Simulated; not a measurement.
# Redistribution: CBr3F + C2HBrF2 → CBr2F2 + C2HBr2F

Species: CBr3F (tribromofluoromethane) `FC(Br)(Br)Br`, singlet; C2HBrF2 `F/C=C(\F)Br`, singlet; CBr2F2 (dibromodifluoromethane) `FC(F)(Br)Br`, singlet; C2HBr2F `F/C(Br)=C/Br`, singlet. The partners trade Br for F; both sit on C, so the bond types are kept.

Shapes, held fixed at every level: PBE0-D4/def2-TZVP. Programs: an electronic-structure code. Electronic energies: no zero-point or thermal term.

```tsv
level	kind	ΔE (kJ/mol)	less CCSD(T)/def2-TZVPP
HF/def2-TZVPP	Hartree–Fock	-63.8	-5.2
PBE-D4/def2-TZVPP	GGA	-54.1	+4.5
r2SCAN-D4/def2-TZVPP	meta-GGA	-60.6	-2.0
wB97M-V/def2-TZVPP	range-separated hybrid	-59.0	-0.4
wB97X-V/def2-TZVPP	range-separated hybrid	-59.0	-0.4
MP2/def2-TZVPP	perturbation theory	-59.4	-0.8
CCSD/def2-TZVPP	coupled cluster or CI	-59.4	-0.8
CCSD(T)/def2-TZVPP	coupled cluster or CI	-58.6	0.0
```

The highest level, CCSD(T)/def2-TZVPP, gives ΔE = -58.6 kJ/mol; the levels span -63.8 to -54.1. The column of differences is taken from that level and isn't an error. No measured value is set beside it here. Relativity is left out for Br unless named. Correlated rows may include outer-core shells of Br, which these sets cover unevenly.

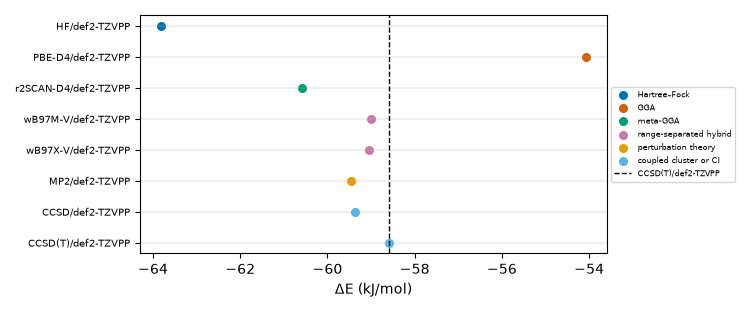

The values of the table, level by level.

Timing: 22 timed runs behind this (inputs of 5 to 6 atoms) took 1.4 s to 4.1 min of wall time each (median 9.5 s), on 2 to 4 threads of Arm Neoverse V2 or Intel Xeon at 2.6 GHz (where recorded). For example: PBE-D4/def2-TZVPP single point (4 runs), 1.4 to 4.7 s each; CCSD(T)/def2-TZVPP single point (4 runs), 26 s to 4.1 min each. This isn't a like-for-like benchmark. Some hosts were shared, and the program was a development build.
